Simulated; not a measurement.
# TaC/ZnO/TiC, plane by plane

A film of ZnO between TaC and TiC, with empty space beyond the electrodes. The atoms were relaxed with PBE.

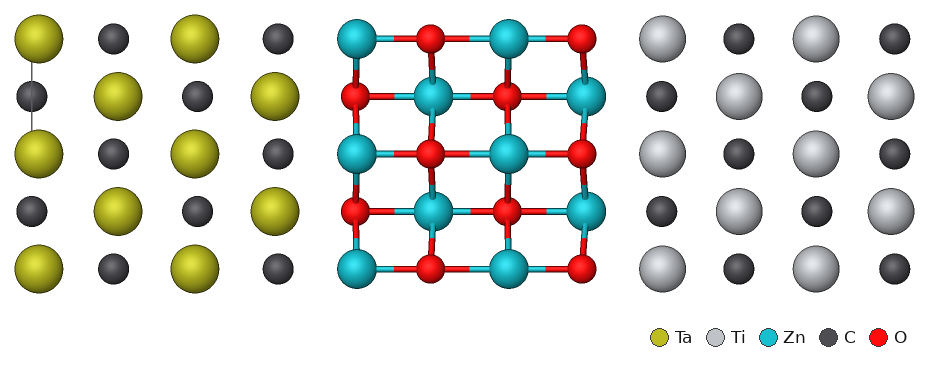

ZnO has the rock-salt structure here. Left to right the picture shows four planes of TaC, four planes that hold Zn and O, and four planes of TiC. From its first to its last plane the ZnO film measures 6.28 Å. Next to it the electrodes' nearest planes stand 2.19 Å away on the left and 2.15 Å on the right. To share one net in the plane, the materials are stretched (+) or compressed (−) along the interface: ZnO by +3.5 % and TiC by +3.5 %.

```
plane         atoms  distance to the next (Å)
    1  1 C and 1 Ta                      2.22
    2  1 C and 1 Ta                      2.21
    3  1 C and 1 Ta                      2.21
    4  1 C and 1 Ta                      2.19
    5  1 O and 1 Zn                      2.09
    6  1 O and 1 Zn                      2.09
    7  1 O and 1 Zn                      2.09
    8  1 O and 1 Zn                      2.15
    9  1 C and 1 Ti                      2.12
   10  1 C and 1 Ti                      2.13
   11  1 C and 1 Ti                      2.10
   12  1 C and 1 Ti
```

The run (relaxation of atoms, PBE, TaTiZnC2O, 24 atoms, k-mesh 8×8×1, cutoff 420 eV) took 2.5 min on 4 threads of Arm Neoverse V1, shared host.
